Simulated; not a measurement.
# LiPd2N3: one candidate of a structure search, part 2 of 4

Aim: relax a trial structure of LiPd2N3 and see where it ends.

DFT PBE, scalar-relativistic, plane waves, PAW. The steps go on from the part before.

## 4. A loose first relaxation

The input, input.yaml:

```yaml
crystal:
  lattice:
    - [4.16428786, 0.0, 0.0]
    - [0.0, 4.16428786, 0.0]
    - [0.0, 0.0, 4.254468]
  atoms:
    - { symbol: Li, position: [0.0, 0.0, 0.87894911] }
    - { symbol: Pd, position: [0.5, 0.0, 0.16977518] }
    - { symbol: Pd, position: [0.0, 0.5, 0.16977518] }
    - { symbol: "N", position: [0.0, 0.0, 0.28747579] }
    - { symbol: "N", position: [0.5, 0.0, 0.78105013] }
    - { symbol: "N", position: [0.0, 0.5, 0.78105013] }
basis:
  ecutwfc: 420
kpoints:
  mp_grid: { grid: [4, 4, 4] }
hamiltonian:
  xc: pbe
scf:
  occupations: { method: gaussian, width: 0.1 }
  lower_state_search: "off"
output:
  forces: true
  stress: true
  eigenvalues: true
relax:
  adjacent_minimum: "off"
  f_tol: 0.04
  max_steps: 70
  cell: { stress_tol: 0.4 }
```

On the command line:

```sh
$ dft run input.yaml --threads 1 --pin off --max-ram 2560MiB --backend cpu --events-out ev --progress --plain --runs-dir out
```

Log:

```text
Warning: RAYON_NUM_THREADS=1 ignored (pool sized by the plan → 1); use --threads N
Engine: dft, x86_64-unknown-linux-gnu
Pseudopotentials: kind: paw
Pseudopotential: Li, paw, valence charge 3, recommended cutoff 420 eV (normal), Li.paw
Pseudopotential: Pd, paw, valence charge 18, recommended cutoff 420 eV (normal), Pd.paw
Pseudopotential: N, paw, valence charge 5, recommended cutoff 420 eV (normal), N.paw
Functional definition: PBE
  parameter kappa = 0.804
  parameter beta = 0.06672455060314922
  exchange = pbe_x(kappa = kappa, mu = beta*pi^2/3)
  correlation = pbe_c(beta = beta)
Crystal: 6 atoms, lattice volume = 73.778 Å³
Basis set: ecut = 420 eV, 1391 PW (Γ), exchange–correlation on 60×60×60 points (8 copies of the dense FFT grid, shifted against one another)
Bands: 33, of which v1, the nominal top of the filled ones, is band 27 counted from 1 (26 counted from 0)
Symmetry: 8 space group operations
Space group: P4mm (ITA 99), of the structure as read, at distance tolerance 4.2e-5 Å
k-points: 18 of 64 (time reversal used)
Non-local potential: Li, projectors of the file, l = 0: 3, l = 1: 2, l = 2: 1
Non-local potential: Pd, projectors of the file, l = 0: 2, l = 1: 2, l = 2: 2, l = 3: 1
Non-local potential: N, projectors of the file, l = 0: 2, l = 1: 2, l = 2: 1
PAW form: soft (Blöchl's): semilocal exchange-correlation on the pseudo side does not see the compensation charge
PAW one-centre angular grid: Li, 110 points (default); XC on 64 Gauss nodes
PAW one-centre angular grid: Pd, 590 points (default); XC on 64 Gauss nodes
PAW one-centre angular grid: N, 110 points (default); XC on 64 Gauss nodes
Initial density: superposition of atomic densities (neutral atoms: chi_scale 0, normalization atom), corrected by the library's trained network
Initial wavefunctions: pseudopotential atomic-orbital guess
Functional: x = pbe(κ = 0.804, μ = 0.2195149727645171), c = pbe(β = 0.06672455060314922)
SCF iter   1: F=—  HF=-15293.515585 eV  |F-HF|=—  |Δ(HF+E_count)|=         —  Δρ=1.89e-2  dr2=9.28e-2  ethr=1.77e-3  ⟨swp⟩=5.4  Hψ=2426  notcnv=0
preconditioner: auto → LDOS  [metal: Δε(μ)=0.073 eV  Ē_g=8.573 eV  σ=0.100 eV  W_gap=0.38  n_scr=18 (ndim 8)  ℏωp=25.9 eV  f_vac=0.049  D(μ)=4.22/eV (n_scr^D=32)  β→1.0]
SCF iter   2: F=—  HF=-15293.502210 eV  |F-HF|=—  |Δ(HF+E_count)|=   1.34e-2  Δρ=8.83e-3  dr2=4.59e-2  ethr=1.72e-4  ⟨swp⟩=2.0  Hψ=1146  notcnv=0  defer=15
SCF iter   3: F=—  HF=-15293.494977 eV  |F-HF|=—  |Δ(HF+E_count)|=   7.23e-3  Δρ=2.63e-3  dr2=5.73e-3  ethr=8.50e-5  ⟨swp⟩=1.2  Hψ=648  notcnv=0  defer=15
SCF iter   4: F=—  HF=-15293.495023 eV  |F-HF|=—  |Δ(HF+E_count)|=   4.60e-5  Δρ=1.26e-3  dr2=1.64e-3  ethr=1.06e-5  ⟨swp⟩=1.0  Hψ=579  notcnv=0  defer=15
SCF iter   5: F=—  HF=-15293.494891 eV  |F-HF|=—  |Δ(HF+E_count)|=   1.32e-4  Δρ=3.69e-4  dr2=8.38e-5  ethr=3.04e-6  ⟨swp⟩=2.1  Hψ=867  notcnv=0  defer=15
SCF iter   6: F=—  HF=-15293.494942 eV  |F-HF|=—  |Δ(HF+E_count)|=   5.11e-5  Δρ=1.03e-4  dr2=5.95e-6  ethr=1.55e-7  ⟨swp⟩=2.1  Hψ=977  notcnv=0  defer=15
SCF iter   7: F=—  HF=-15293.494945 eV  |F-HF|=—  |Δ(HF+E_count)|=   2.59e-6  Δρ=2.62e-5  dr2=6.07e-7  ethr=1.10e-8  ⟨swp⟩=2.0  Hψ=876  notcnv=0  defer=15
SCF iter   8: F=-15293.494945 eV  HF=-15293.494945 eV  |F-HF|=2.70e-9  |Δ(HF+E_count)|=   1.41e-7  Δρ=6.85e-6  dr2=2.96e-8  ethr=1.85e-10  ⟨swp⟩=8.2  Hψ=2337  notcnv=0
SCF 1 converged in 8 iterations: F = -15293.494945 eV  dr2 = 2.96e-8
relax step   1: F+E_penalty+E_count = -15293.49494474 eV  Δ(F+E_penalty+E_count) = +0.000e0 eV  max|allowed force component| = 7.451e0 eV/Å  Δτ_max = 0.0000 Å  P = +17.896 GPa  Ω = 73.778 Å³  (8 SCF iters, dr2 threshold 1.00e-7 eV, accepted)
Crystal: 6 atoms, lattice volume = 72.711 Å³
Basis set: ecut = 420 eV, 1401 PW (Γ), exchange–correlation on 60×60×60 points (8 copies of the dense FFT grid, shifted against one another)
Initial density: handed on by an earlier stage of this run
Initial wavefunctions: those handed on with the density
iter 1 solved again at ethr=7.01e-4 eV; its pass at ethr=3.10e-3 eV (dr2=3.79e-1 eV) is discarded
SCF iter   1: F=—  HF=-15295.109724 eV  |F-HF|=—  |Δ(HF+E_count)|=         —  Δρ=3.47e-2  dr2=3.81e-1  ethr=7.01e-4  ⟨swp⟩=1.0  Hψ=2971  notcnv=0
preconditioner: auto → LDOS  [metal: Δε(μ)=0.028 eV  Ē_g=8.450 eV  σ=0.100 eV  W_gap=0.16  n_scr=18 (ndim 8)  ℏωp=26.1 eV  f_vac=0.045  D(μ)=6.11/eV (n_scr^D=80)  β→1.0]
SCF iter   2: F=—  HF=-15295.062072 eV  |F-HF|=—  |Δ(HF+E_count)|=   4.77e-2  Δρ=1.41e-2  dr2=8.24e-2  ethr=7.01e-4  ⟨swp⟩=2.3  Hψ=1157  notcnv=0
SCF iter   3: F=—  HF=-15295.037772 eV  |F-HF|=—  |Δ(HF+E_count)|=   2.43e-2  Δρ=3.78e-3  dr2=1.21e-2  ethr=1.53e-4  ⟨swp⟩=2.3  Hψ=1191  notcnv=0  defer=9
SCF iter   4: F=—  HF=-15295.035340 eV  |F-HF|=—  |Δ(HF+E_count)|=   2.43e-3  Δρ=1.63e-3  dr2=3.01e-3  ethr=2.25e-5  ⟨swp⟩=2.0  Hψ=870  notcnv=0  defer=9
SCF iter   5: F=—  HF=-15295.035201 eV  |F-HF|=—  |Δ(HF+E_count)|=   1.39e-4  Δρ=8.94e-4  dr2=6.95e-4  ethr=5.57e-6  ⟨swp⟩=1.0  Hψ=583  notcnv=0  defer=9
SCF iter   6: F=—  HF=-15295.035138 eV  |F-HF|=—  |Δ(HF+E_count)|=   6.26e-5  Δρ=2.33e-4  dr2=5.01e-5  ethr=1.29e-6  ⟨swp⟩=2.1  Hψ=872  notcnv=0  defer=9
SCF iter   7: F=—  HF=-15295.035300 eV  |F-HF|=—  |Δ(HF+E_count)|=   1.61e-4  Δρ=7.38e-5  dr2=3.46e-6  ethr=9.28e-8  ⟨swp⟩=2.1  Hψ=877  notcnv=0  defer=9
SCF iter   8: F=-15295.035301 eV  HF=-15295.035301 eV  |F-HF|=2.19e-9  |Δ(HF+E_count)|=   1.16e-6  Δρ=2.57e-5  dr2=3.12e-7  ethr=1.11e-9  ⟨swp⟩=7.1  Hψ=2404  notcnv=0
SCF 2 converged in 8 iterations: F = -15295.035301 eV  dr2 = 3.12e-7
relax step   2: F+E_penalty+E_count = -15295.03530095 eV  Δ(F+E_penalty+E_count) = -1.540e0 eV  max|allowed force component| = 4.222e0 eV/Å  Δτ_max = 0.1657 Å  P = +6.821 GPa  Ω = 72.711 Å³  energy of the carried Pulay correction = +2.677e-3 eV  (8 SCF iters, dr2 threshold 6.00e-7 eV, accepted)
Crystal: 6 atoms, lattice volume = 69.588 Å³
Basis set: ecut = 420 eV, 1365 PW (Γ), exchange–correlation on 60×60×60 points (8 copies of the dense FFT grid, shifted against one another)
iter 1 solved again at ethr=9.89e-4 eV; its pass at ethr=3.10e-3 eV (dr2=5.34e-1 eV) is discarded
SCF iter   1: F=—  HF=-15296.246595 eV  |F-HF|=—  |Δ(HF+E_count)|=         —  Δρ=3.67e-2  dr2=5.36e-1  ethr=9.89e-4  ⟨swp⟩=1.0  Hψ=2906  notcnv=0
preconditioner: auto → LDOS  [metal: Δε(μ)=0.047 eV  Ē_g=8.637 eV  σ=0.100 eV  W_gap=0.26  n_scr=18 (ndim 8)  ℏωp=26.7 eV  f_vac=0.045  D(μ)=3.59/eV (n_scr^D=30)  β→1.0]
SCF iter   2: F=—  HF=-15296.178144 eV  |F-HF|=—  |Δ(HF+E_count)|=   6.85e-2  Δρ=1.56e-2  dr2=9.30e-2  ethr=9.89e-4  ⟨swp⟩=2.4  Hψ=1025  notcnv=0
SCF iter   3: F=—  HF=-15296.152407 eV  |F-HF|=—  |Δ(HF+E_count)|=   2.57e-2  Δρ=4.78e-3  dr2=1.81e-2  ethr=1.72e-4  ⟨swp⟩=2.3  Hψ=1218  notcnv=0  defer=13
SCF iter   4: F=—  HF=-15296.147879 eV  |F-HF|=—  |Δ(HF+E_count)|=   4.53e-3  Δρ=1.38e-3  dr2=1.51e-3  ethr=3.35e-5  ⟨swp⟩=2.1  Hψ=857  notcnv=0  defer=13
SCF iter   5: F=—  HF=-15296.147742 eV  |F-HF|=—  |Δ(HF+E_count)|=   1.36e-4  Δρ=4.63e-4  dr2=1.59e-4  ethr=2.80e-6  ⟨swp⟩=1.4  Hψ=639  notcnv=0  defer=13
SCF iter   6: F=—  HF=-15296.147801 eV  |F-HF|=—  |Δ(HF+E_count)|=   5.85e-5  Δρ=1.19e-4  dr2=1.20e-5  ethr=2.95e-7  ⟨swp⟩=2.6  Hψ=939  notcnv=0  defer=13
SCF iter   7: F=—  HF=-15296.147801 eV  |F-HF|=—  |Δ(HF+E_count)|=   4.16e-7  Δρ=3.15e-5  dr2=6.69e-7  ethr=2.22e-8  ⟨swp⟩=1.3  Hψ=589  notcnv=0  defer=13
SCF iter   8: F=-15296.147801 eV  HF=-15296.147801 eV  |F-HF|=1.69e-9  |Δ(HF+E_count)|=   6.92e-8  Δρ=5.78e-6  dr2=1.41e-8  ethr=1.11e-9  ⟨swp⟩=7.1  Hψ=2261  notcnv=0
SCF 3 converged in 8 iterations: F = -15296.147801 eV  dr2 = 1.41e-8
relax step   3: F+E_penalty+E_count = -15296.14780062 eV  Δ(F+E_penalty+E_count) = -1.112e0 eV  max|allowed force component| = 2.402e0 eV/Å  Δτ_max = 0.1506 Å  P = +5.361 GPa  Ω = 69.588 Å³  energy of the carried Pulay correction = +1.074e-2 eV  (8 SCF iters, dr2 threshold 6.00e-7 eV, accepted)
[... 12 lines left out ...]
relax step   4: F+E_penalty+E_count = -15296.17089160 eV  Δ(F+E_penalty+E_count) = -2.309e-2 eV  max|allowed force component| = 1.571e0 eV/Å  Δτ_max = 0.1122 Å  P = +15.126 GPa  Ω = 68.583 Å³  energy of the carried Pulay correction = +1.341e-2 eV  (7 SCF iters, dr2 threshold 6.00e-7 eV, accepted)
[... 14 lines left out ...]
relax step   5: F+E_penalty+E_count = -15296.56223672 eV  Δ(F+E_penalty+E_count) = -3.913e-1 eV  max|allowed force component| = 2.604e-2 eV/Å  Δτ_max = 0.1842 Å  P = -1.315 GPa  Ω = 72.692 Å³  energy of the carried Pulay correction = +2.727e-3 eV  (9 SCF iters, dr2 threshold 6.00e-7 eV, accepted)
[... 11 lines left out ...]
relax step   6: F+E_penalty+E_count = -15296.56651021 eV  Δ(F+E_penalty+E_count) = -4.273e-3 eV  max|allowed force component| = 2.862e-3 eV/Å  Δτ_max = 0.0077 Å  P = +0.108 GPa  Ω = 72.100 Å³  energy of the carried Pulay correction = +4.227e-3 eV  (6 SCF iters, dr2 threshold 6.00e-7 eV, accepted)
Basis set: ecut = 420 eV, 1437 PW (Γ), exchange–correlation on 60×60×54 points (8 copies of the dense FFT grid, shifted against one another)
Initial wavefunctions: pseudopotential atomic-orbital guess (no wavefunctions were taken with the density)
iter 1 solved again at ethr=1.55e-7 eV; its pass at ethr=3.10e-3 eV (dr2=8.39e-5 eV) is discarded
SCF iter   1: F=—  HF=-15296.572596 eV  |F-HF|=—  |Δ(HF+E_count)|=         —  Δρ=6.62e-4  dr2=3.88e-5  ethr=1.55e-7  ⟨swp⟩=3.3  Hψ=3785  notcnv=0
preconditioner: auto → LDOS  [metal: Δε(μ)=0.002 eV  Ē_g=8.509 eV  σ=0.100 eV  W_gap=0.01  n_scr=18 (ndim 8)  ℏωp=26.2 eV  f_vac=0.054  D(μ)=4.24/eV (n_scr^D=38)  β→1.0]
SCF iter   2: F=—  HF=-15296.573250 eV  |F-HF|=—  |Δ(HF+E_count)|=   6.54e-4  Δρ=1.34e-4  dr2=8.43e-6  ethr=7.18e-8  ⟨swp⟩=2.0  Hψ=1024  notcnv=0
SCF iter   3: F=—  HF=-15296.573246 eV  |F-HF|=—  |Δ(HF+E_count)|=   4.49e-6  Δρ=4.75e-5  dr2=1.07e-6  ethr=1.56e-8  ⟨swp⟩=2.1  Hψ=1031  notcnv=0
SCF iter   4: F=—  HF=-15296.573256 eV  |F-HF|=—  |Δ(HF+E_count)|=   1.04e-5  Δρ=1.69e-5  dr2=1.61e-7  ethr=1.99e-9  ⟨swp⟩=2.0  Hψ=995  notcnv=0
SCF iter   5: F=—  HF=-15296.573256 eV  |F-HF|=—  |Δ(HF+E_count)|=  8.22e-10  Δρ=7.69e-6  dr2=2.87e-8  ethr=2.99e-10  ⟨swp⟩=1.0  Hψ=594  notcnv=0
SCF iter   6: F=-15296.573256 eV  HF=-15296.573256 eV  |F-HF|=1.52e-9  |Δ(HF+E_count)|=   4.84e-9  Δρ=1.99e-6  dr2=2.49e-9  ethr=7.11e-12  ⟨swp⟩=2.9  Hψ=2080  notcnv=0
SCF 7 converged in 6 iterations: F = -15296.573256 eV  dr2 = 2.49e-9
relax step   7: F+E_penalty+E_count = -15296.57325612 eV  Δ(F+E_penalty+E_count) = -6.746e-3 eV  max|allowed force component| = 3.001e-3 eV/Å  Δτ_max = 0.0000 Å  P = +0.255 GPa  Ω = 72.100 Å³  stress off target by 2.93e-1 GPa  SCF on the basis re-selected at this cell (its energy is not comparable with the rows above)  (6 SCF iters)
basis re-selected at this cell: Δ(F+E_penalty+E_count) = -6.746e-3 eV, ΔP = +0.148 GPa vs the last step (what re-selecting the basis moved, of the pressure what is left beyond the Pulay correction that the steps carried, after the strain that the cell walked since its last selection, with what the two solves' SCF thresholds leave and, on support functions, any second-order correction that the steps lacked; it is no measure of the basis error at this ecutwfc). The dense FFT grid was sized anew with the basis: this SCF ran on 30×30×27 points, the steps before it on 30×30×30, so part of this shift can come from that change (see relax.cell in the input reference). This SCF's stress stands 2.93e-1 GPa from its target on what of the cell is left free (relax.cell.stress_tol is 4.00e-1 GPa) and its largest allowed force component is 3.00e-3 eV/Å (relax.f_tol is 4.00e-2 eV/Å): within both
SCF converged after 6 iterations
Free energy (F): -15296.573256 eV
Harris-Foulkes:  -15296.573256 eV  (|F-HF|=1.52e-9)
Internal energy: -15296.552083 eV  (E = F + TS)
E sigma→0 (E₀):  -15296.562669 eV
Entropy (-TS):   -0.021174 eV (-3.529 meV/atom)
Fermi energy:    10.157874 eV
--- Per-component energies (eV) ---
  E_band       = -681.880396
  E_kinetic    = 1421.235137
  E_local      = -5934.624127  (includes V_loc(G=0)·N_el)
  E_nonlocal   = 536.848014
  E_hartree    = 2336.436176
  E_xc         = -522.918939
  E_vxc        = -658.907079  (∫ρ·V_xc dr)
  E_paw        = -7896.885182  (= ΣΔE_a)
  E_vpaw       = -719.305065  (= ΣTr[D̂ρ^β])
  E_aug_tail   = 0.000643  (compensation charges beyond the density's cutoff)
  E_ewald      = -5236.643804
  E_smearing   = -0.021174  (= −TS)
  E_closure    = -0.000000  (closes the sum)
  Σ components = -15296.573256   (vs F -15296.573256, Δ=0.00e0)
--- Forces (eV/Å), atoms counted from 1 ---
  atom   1  Li     0.00000000    -0.00000000    -0.00300511
  atom   2  Pd    -0.00000000     0.00000000     0.00244788
  atom   3  Pd    -0.00000000     0.00000000     0.00244788
  atom   4  N     -0.00000000     0.00000000     0.00194103
  atom   5  N      0.00000000    -0.00000000    -0.00192742
  atom   6  N      0.00000000    -0.00000000    -0.00192742
  max |Σ_I F_I| component: 2.31e-5 eV/Å
--- Stress (GPa, compression-positive) ---
        0.293004      -0.000000      -0.000000
       -0.000000       0.293004       0.000000
       -0.000000       0.000000       0.180045
  P = ⅓ Tr σ = 0.2554 GPa (2.554 kbar)
--- Band table (eV; the first three rows and the last of 18) ---
  k-point 0: bands = ["-75.4508", "-75.4440", "-41.6437", "-41.6348", "-41.0986", "-41.0986", "-40.6680", "-40.6680", "-33.2751", "-5.0920", "-4.0983", "-3.4697", "5.9448", "5.9448", "6.0326", "6.2260", "6.3472", "6.3472", "6.5080", "7.1052", "7.1052", "7.6475", "8.1815", "8.4690", "8.9333", "8.9333", "9.1507", "9.2508", "9.4346", "9.6409", "9.6409", "14.8674", "20.0463"]
  k-point 1: bands = ["-75.4507", "-75.4440", "-41.6462", "-41.6370", "-41.0982", "-41.0982", "-40.6677", "-40.6677", "-33.2743", "-4.5763", "-3.5288", "-3.5090", "4.2354", "4.7841", "4.8158", "4.8158", "6.0608", "6.2372", "6.2372", "6.5254", "7.3762", "7.3762", "7.7094", "8.4723", "8.7390", "9.8871", "9.8871", "10.5146", "10.5926", "10.5926", "11.5998", "16.6978", "19.3731"]
  k-point 2: bands = ["-75.4507", "-75.4440", "-41.6487", "-41.6392", "-41.0979", "-41.0979", "-40.6673", "-40.6673", "-33.2735", "-3.9198", "-3.5677", "-2.6838", "2.4888", "2.7312", "4.3033", "4.3033", "5.7267", "5.7267", "6.0893", "6.5864", "7.7137", "7.7308", "7.7308", "8.4755", "8.8630", "10.6053", "10.6053", "10.7829", "11.6349", "11.6349", "12.4771", "17.6148", "18.5426"]
  k-point 17: bands = ["-75.4473", "-75.4473", "-41.6438", "-41.6438", "-41.1311", "-41.0628", "-40.6990", "-40.6394", "-33.2736", "-3.1483", "-3.1483", "-3.0386", "2.6180", "2.6180", "3.4188", "4.0901", "4.0901", "4.3607", "5.6679", "6.0406", "7.0000", "7.0000", "9.6839", "9.6839", "10.5074", "10.5822", "10.7531", "11.5403", "11.9079", "12.6586", "15.1604", "15.1604", "18.7660"]
--- Relaxed structure (6 steps of the walk, 6 accepted, 1 SCFs on fresh bases) ---
  F+E_penalty+E_count = -15296.57325612 eV   max|allowed force component| = 3.001e-3 eV/Å   (the final SCF, on the basis selected at the relaxed cell)
  cell:  # Å, volume = 72.1005 Å³
    - [4.361413467571267, 0.0, -6.884009804578313e-33]
    - [0.0, 4.361413467571267, 0.0]
    - [-7.033087147165828e-33, 0.0, 3.7903886984674653]
  atoms:
    - { symbol: Li, position: [1.1032247391691404e-33, 0.0, 0.761440702406871] }
    - { symbol: Pd, position: [0.5, 0.0, 0.26129629533137005] }
    - { symbol: Pd, position: [-2.6487028890619806e-33, 0.5, 0.26129629533137005] }
    - { symbol: N, position: [-1.3479575634040416e-33, 0.0, 0.2613904131897924] }
    - { symbol: N, position: [0.5, 0.0, 0.7613259068702987] }
    - { symbol: N, position: [2.166945361040521e-33, 0.5, 0.7613259068702987] }
```

Wall time 25 s (1 thread of Intel Xeon Platinum 8223CL at 3.00GHz (Skylake/Cascade Lake), shared host); peak memory 0.39 GiB.

Relaxation path:

```csv
step,E - E(step 1) (eV/cell),largest force component (eV/Å),pressure (GPa),volume (Å³)
1,0.0000,7.4506,17.90,73.78
2,-1.5404,4.2220,6.82,72.71
3,-2.6529,2.4023,5.36,69.59
4,-2.6759,1.5713,15.13,68.58
5,-3.0673,0.0260,-1.31,72.69
6,-3.0716,0.0029,0.11,72.10
7,-3.0783,0.0030,0.26,72.10
```

Step 1 is the start. Step 7 repeats the geometry before it on a plane-wave basis chosen anew for that cell, so its energy need not be comparable with the rows above.

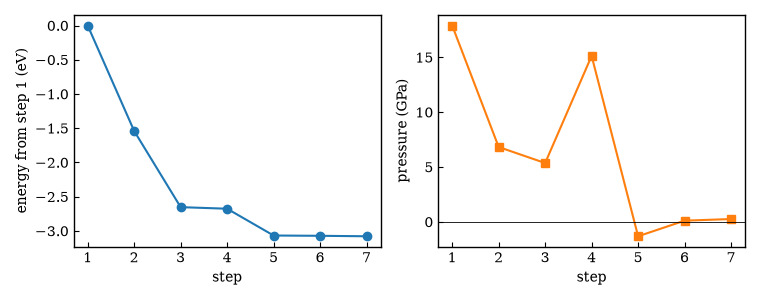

Energy and pressure along the relaxation.

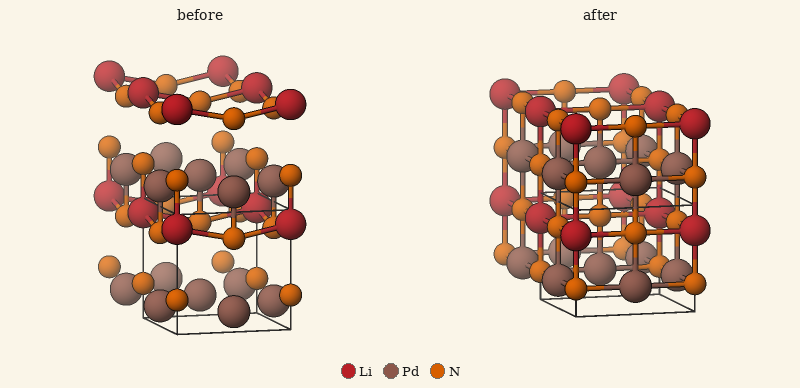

The structure before (left) and after (right) the relaxation, drawn at the same scale.

|  | before | after | change |
| --- | --- | --- | --- |
| a (Å) | 4.164 | 4.361 | +4.7 % |
| b (Å) | 4.164 | 4.361 | +4.7 % |
| c (Å) | 4.254 | 3.790 | -10.9 % |
| volume (Å³/atom) | 12.30 | 12.02 | -2.3 % |
| shortest distance (Å) | 1.654 | 1.895 | +14.6 % |
| space group (0.01 Å) | P4mm | P4/mmm | changed |

Forces and stress were held to the start's 8 operations: a distortion of lower symmetry was not tested.

## 5. Spin check on a coarse mesh

The input, input.yaml:

```yaml
crystal:
  lattice:
    - [4.3614134676, 0.0, 0.0]
    - [0.0, 4.3614134676, 0.0]
    - [0.0, 0.0, 3.7903886985]
  atoms:
    - { symbol: Li, position: [0.0, 0.0, 0.5] }
    - { symbol: Pd, position: [0.5, 0.0, 0.0], spin: 1.0 }
    - { symbol: Pd, position: [0.0, 0.5, 0.0], spin: 1.0 }
    - { symbol: "N", position: [0.0, 0.0, 0.0] }
    - { symbol: "N", position: [0.5, 0.0, 0.5] }
    - { symbol: "N", position: [0.0, 0.5, 0.5] }
basis:
  ecutwfc: 420
kpoints:
  mp_grid: { grid: [4, 4, 4] }
hamiltonian:
  xc: pbe
scf:
  occupations: { method: gaussian, width: 0.1 }
  lower_state_search: "off"
output:
  forces: true
  stress: true
  eigenvalues: true
  populations: true
magnetization:
  spin_polarized: true
```

On the command line:

```sh
$ dft run input.yaml --threads 1 --pin off --max-ram 2560MiB --backend cpu --events-out ev --progress --plain --runs-dir out
```

Log, cut to the lines that bear on the results:

```text
[...]
SCF converged after 26 iterations
Magnetization: 0.2033 μB (27.1017 up, 26.8983 down)
Absolute magnetization: 0.2155 μB (∫|ρ↑−ρ↓|, with the PAW one-centre terms)
Spin contamination: 0.0229 ħ² per cell (⟨S²⟩ above its minimum at these occupations)
[...]
        0.000000       0.176519       0.000000
        0.000000       0.000000       0.436151
  P = ⅓ Tr σ = 0.2631 GPa (2.631 kbar)
--- Band table (eV; the first three rows and the last of 36) ---
[...]
--- Löwdin populations: 6 sites ---
  site symbol       q [e]    m [muB]
     0     Li      2.5321     0.0029
     1     Pd     16.6082     0.0156
     2     Pd     16.6082     0.0156
     3      N      6.1778     0.1585
     4      N      5.7910     0.0062
     5      N      5.7910     0.0062
  spilling = 0.009106 (of n_electrons = 54.000000)
```

It took 9.9 s on 1 thread of Intel Xeon Platinum 8223CL at 3.00GHz (Skylake/Cascade Lake), shared host; peak memory 0.42 GiB.

Per atom:

| atom | moment in the atom's sphere (μB) | Löwdin electrons |
| --- | --- | --- |
| Li1 | 0.01 | 2.53 |
| Pd2 | 0.02 | 16.61 |
| Pd3 | 0.02 | 16.61 |
| N4 | 0.11 | 6.18 |
| N5 | 0.01 | 5.79 |
| N6 | 0.01 | 5.79 |

The Löwdin counts miss 0.49 of the 54 electrons, which the atomic orbitals do not span, so they are no charges.

The same cell is solved with trial moments on Pd. The largest site moment that stays is 0.11 μB and the cell's total 0.20 μB. The workflow keeps spin only above 0.25 μB on a site, so the next run goes without spin.

[end of part 2 of 4]
